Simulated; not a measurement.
# Calculations on CH₄BFO

Part 1: Relaxation

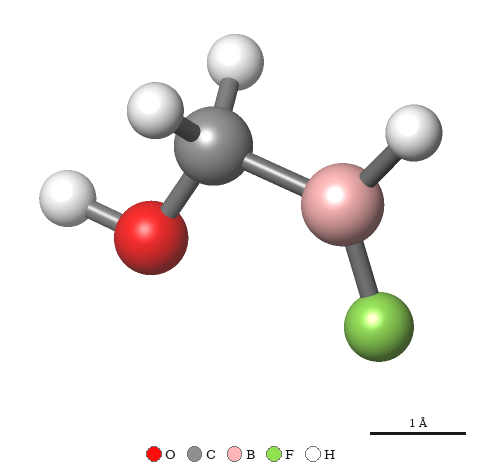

CH₄BFO, before the relaxation. A ball-and-stick model, seen at a tilt.

The run was meant to prepare an end point of a later path (torsion) calculation, from a guessed geometry; whether the relaxed structure still is that end point isn't judged here.

The calculation used an electronic-structure code, RKS r2SCANh-D4/def2-SVP.

Input
```yaml
crystal:
  periodic: [false, false, false]
  atoms:
    - { symbol: O, position_ang: [-1.1698, 0.683, -0.1445] }
    - { symbol: C, position_ang: [0.1412, 0.4468, -0.0086] }
    - { symbol: B, position_ang: [0.3321, -1.1195, 0.0679] }
    - { symbol: F, position_ang: [-0.6842, -2.0174, 0.0045] }
    - { symbol: H, position_ang: [-1.2902, 1.7092, -0.2238] }
    - { symbol: H, position_ang: [0.5299, 0.9338, 0.9228] }
    - { symbol: H, position_ang: [0.7378, 0.8427, -0.8771] }
    - { symbol: H, position_ang: [1.4954, -1.5358, 0.2031] }
basis:
  gaussian: { orbitals: def2-SVP }
hamiltonian:
  xc: r2scanh
  dispersion: d4
relax:
  f_tol: 0.015
  max_steps: 40
```

Command:
```bash
dft run input.yaml --threads 1 --pin off --max-ram 2048MiB --backend cpu --events-out ev --progress --plain --runs-dir out
```

Predict the outcome.

Answer. Over 6 geometry steps the energy falls by 0.384 eV. The largest force component goes from 4.1 to 0.01 eV/Å. O1 moves most after the best rigid fit: 0.10 Å. Largest moves by element: O 0.10 Å, H 0.08 Å, F 0.07 Å, B 0.04 Å, C 0.03 Å. Near-neighbour distances that change, for instance: O1–H5 1.036 → 0.961 Å, O1–C2 1.339 → 1.402 Å, B3–F4 1.358 → 1.318 Å, B3–H8 1.243 → 1.211 Å. Among the angles between lasting bonds that change: O1–C2–B3 107.3° → 112.7°, C2–B3–H8 116.8° → 121.3°, B3–C2–H6 110.4° → 106.3°. The run took 9.1 s on 1 thread of AMD EPYC 9R45 96-Core Processor (Zen 5) (shared host), peak memory 0.17 GiB.

Step by step:

```
step  E − E(0), eV  largest force component, eV/Å
   0        0.0000                         4.1204
   1       -0.3577                         1.1229
   2       -0.3753                         0.4120
   3       -0.3827                         0.2364
   4       -0.3840                         0.1211
   5       -0.3843                         0.0247
   6       -0.3843                         0.0102
```

The structure at the end:

```xyz
8

O    -1.2423    0.7502   -0.1678
C     0.1147    0.4315   -0.0139
B     0.3670   -1.1075    0.0759
F    -0.6324   -1.9644    0.0042
H    -1.3274    1.7063   -0.2180
H     0.5741    0.8773    0.8976
H     0.7544    0.8035   -0.8465
H     1.4840   -1.5542    0.2128
```

After the run, drawn alike:

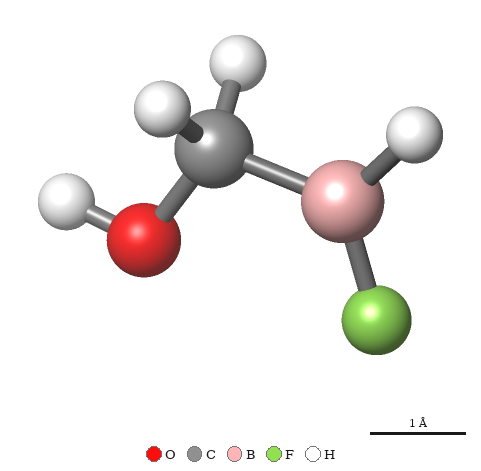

Part 2: Relaxation

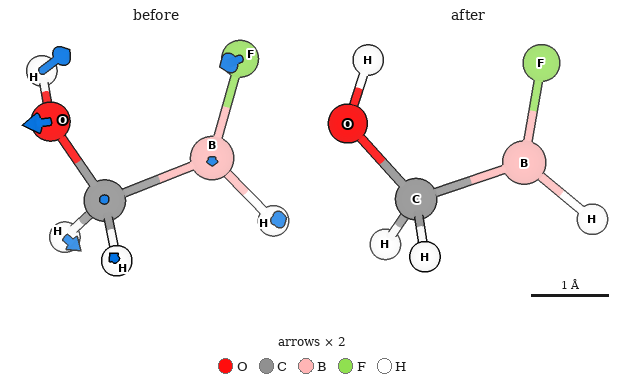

The structure of CH4BFO before (left) and after (right) a relaxation, at one scale. The blue arrows give the displacements, 2 times their true length.

The picture is a ball-and-stick view, seen at a tilt.

The run was meant to prepare an end point of a later path (torsion) calculation, from a guessed geometry; whether the relaxed structure still is that end point isn't judged here.

These are results of RKS r2SCANh-D4/def2-SVP, not measurements.

Input
```yaml
crystal:
  periodic: [false, false, false]
  atoms:
    - { symbol: O, position_ang: [-1.1698, 0.683, -0.1445] }
    - { symbol: C, position_ang: [0.1412, 0.4468, -0.0086] }
    - { symbol: B, position_ang: [0.61142, 1.15342, 1.32375] }
    - { symbol: F, position_ang: [-0.20719, 1.86102, 2.14369] }
    - { symbol: H, position_ang: [-1.2902, 1.7092, -0.2238] }
    - { symbol: H, position_ang: [0.70351, 0.85589, -0.88736] }
    - { symbol: H, position_ang: [0.37084, -0.65274, 0.0637] }
    - { symbol: H, position_ang: [1.81451, 1.04954, 1.61809] }
basis:
  gaussian: { orbitals: def2-SVP }
hamiltonian:
  xc: r2scanh
  dispersion: d4
relax:
  f_tol: 0.015
  max_steps: 40
```

Launched with:
```bash
dft run input.yaml --threads 1 --pin off --max-ram 2048MiB --backend cpu --events-out ev --progress --plain --runs-dir out
```

Q: Summarise the run.

A: The energy falls by 12.5 kcal/mol in 10 accepted moves (12 points after the start). Largest force component: 4.1 eV/Å at the start, 0.013 eV/Å at the end. The line search rejected the trial steps at points 6, 8 of the run, counted from 0. The largest move after the best rigid fit is that of H5, 0.39 Å. Largest moves by element: H 0.39 Å, F 0.24 Å, O 0.21 Å, B 0.07 Å, C 0.05 Å. Some distances before and after: O1–H5 1.036 → 0.963 Å, O1–C2 1.339 → 1.406 Å, B3–H8 1.243 → 1.208 Å, B3–F4 1.358 → 1.329 Å. Among the angles between lasting bonds that change: O1–C2–B3 107.3° → 116.6°, C2–B3–H8 116.8° → 124.0°, C2–B3–F4 124.3° → 118.3°. Among other motions, groups turn about O1–C2 by about 35°.

Part 3: Path

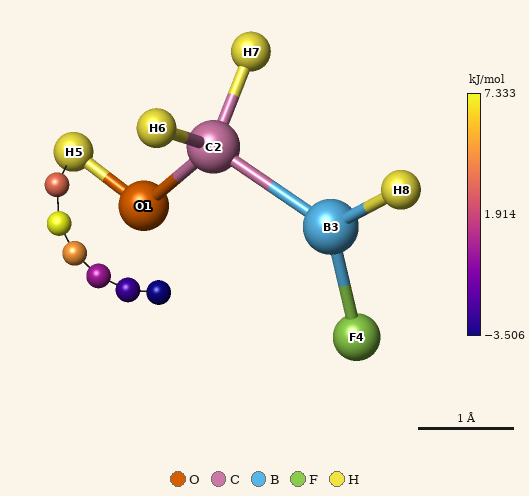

A search for the minimum-energy path of CH4BFO by the nudged elastic band. Images are numbered from 0 (start) to 6 (end). The start is drawn whole; smaller spheres mark the moving atoms (H) in the later images, joined by lines and coloured by the energy of the image relative to the start. The picture is a ball-and-stick view, seen at a tilt.

Computed with an electronic-structure code, RKS r2SCANh-D4/def2-SVP. Run with 5 movable images; climbing image; force threshold 0.05 eV/Å; iteration limit 60; starting path through a guess of the saddle point.

### Describe the path and its energy.

The motion is a rotation about the O1–C2 bond by about 155°. No bond forms or breaks between the ends. Bond angles that change up to the highest image, for instance: O1–C2–H7 113.4° → 110.4°, O1–C2–B3 112.7° → 114.9°. The energy climbs by 7.3 kJ/mol to image 2 and then falls by 10.8 kJ/mol, so the end point sits at −3.5 kJ/mol. The band converged in 10 iterations. The largest component of the band force went from 19 to 0.042 eV/Å. The climbing image converged on the top of the path. Its vibrational analysis gives one imaginary mode (351i cm⁻¹), as a transition state must have.

The run took 51 s on 1 thread of AMD EPYC 9R45 96-Core Processor (Zen 5) (shared host), peak memory 0.18 GiB.
